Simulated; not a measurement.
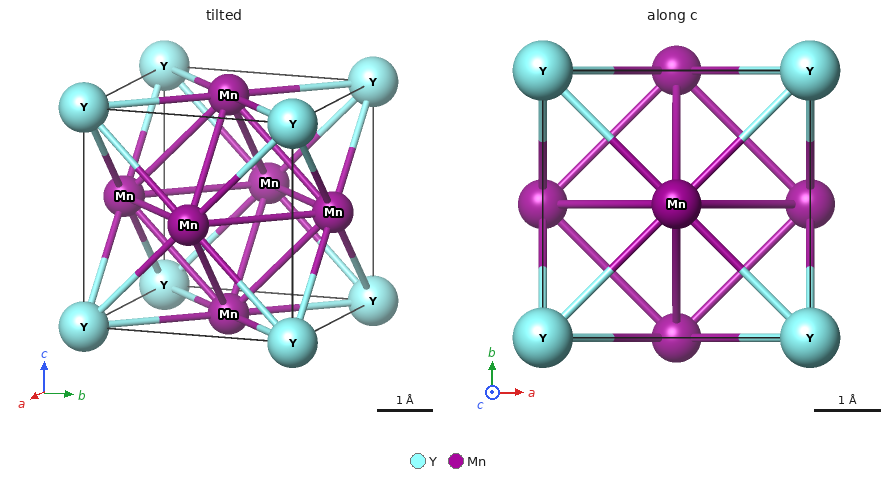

Ball-and-stick representation of a periodic structure, projected slightly off an axis and along the c axis. The lines enclose the conventional unit cell; boundary atoms appear with their images.

YMn₃, Cu₃Au (L1₂) type, space group Pm-3m (No. 221), a = 4.107 Å, b = 4.107 Å, c = 4.107 Å, α = 90.00°, β = 90.00°, γ = 90.00°. The model was built from a structure type filled with these elements by a generator (whether the compound takes this form wasn't checked). Earlier steps of the study may have refined or changed the cell and positions. A calculation with the program used it as input.

This one geometry was computed with an electronic-structure code (DFT, plane waves, PAW) at five levels of theory: LDA, PBE, PBE with spin-orbit coupling, r2SCAN and PBEsol.

Which level gives the highest pressure at this volume, and what does that say about its equilibrium volume?

Highest: r2SCAN (2.5 GPa), which points to the largest equilibrium volume. Lowest, with the smallest volume: LDA (-9.3 GPa). Levels within 0.5 GPa of each other can't be told apart.

How does the band gap change with the level of theory?

All levels give a metal.

Collect the results in a table.

| level | cutoff (eV) | k-mesh of the run's cell | gap (eV) | pressure (GPa) | absolute moment (μB/atom) |
| --- | --- | --- | --- | --- | --- |
| LDA | 420 | 8×8×8 | metal | -9.3 | 2.54 |
| PBE | 420 | 8×8×8 | metal | 0.0 | 2.61 |
| PBE with spin-orbit coupling | 420 | 8×8×8 | metal | 0.0 | 2.61 |
| r2SCAN | 500 | 8×8×8 | metal | 2.5 | 2.87 |
| PBEsol | 420 | 8×8×8 | metal | -4.9 | 2.59 |

Gaps are taken on the k-mesh, the band path or extra points of each run.

Wall-clock times with 4 atoms in the input: LDA single point, 12 s; PBEsol single point, 12 s; PBE single point, 16 s; r2SCAN single point, 47 s; PBE single point with spin-orbit coupling, 2.4 min. They ran on 2 threads of Arm Neoverse N1. Launch command: `dft run input.yaml --threads 2 --pin off --max-ram 2662MiB --backend cpu --events-out ev --progress --plain --runs-dir out`. This isn't a like-for-like benchmark. The hosts were shared with other jobs. The program was a development build.
